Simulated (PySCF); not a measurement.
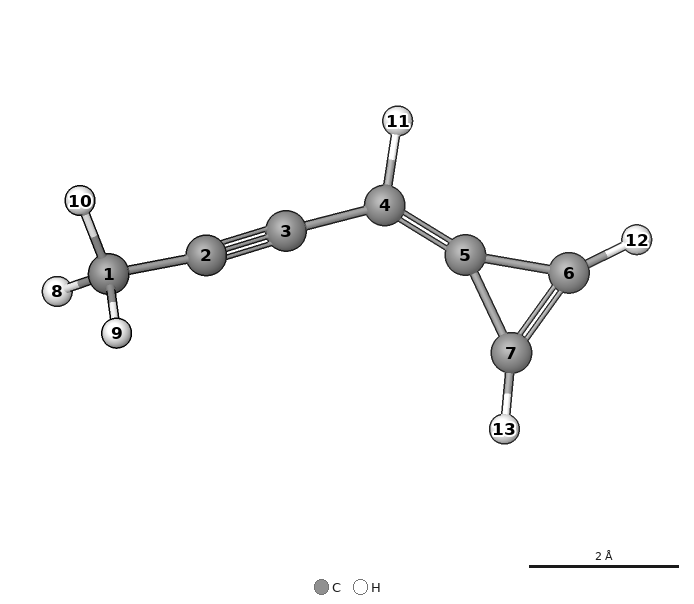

The view is orthographic, and the bar gives the scale. Geometry: a frame of a GFN2-xTB molecular-dynamics simulation, not a minimum.

Give an XYZ file in the frame of the picture: x to the right, y up, z towards the viewer, origin at the mean of the atomic positions.

```xyz
13
C7H6
C   -3.01  -0.10   0.91
C   -1.70   0.15   0.48
C   -0.63   0.47   0.04
C    0.70   0.82  -0.39
C    1.78   0.15  -0.58
C    3.17  -0.09  -0.80
C    2.40  -1.16  -0.59
H   -3.70  -0.34   0.17
H   -2.90  -0.90   1.76
H   -3.39   0.88   1.38
H    0.87   1.95  -0.62
H    4.08   0.36  -1.18
H    2.31  -2.19  -0.59
```

Time and hardware: the PBE0/pcSseg-1 NMR shielding run behind this (13 atoms in its input) took 38 s of wall time on one thread (processor not recorded).
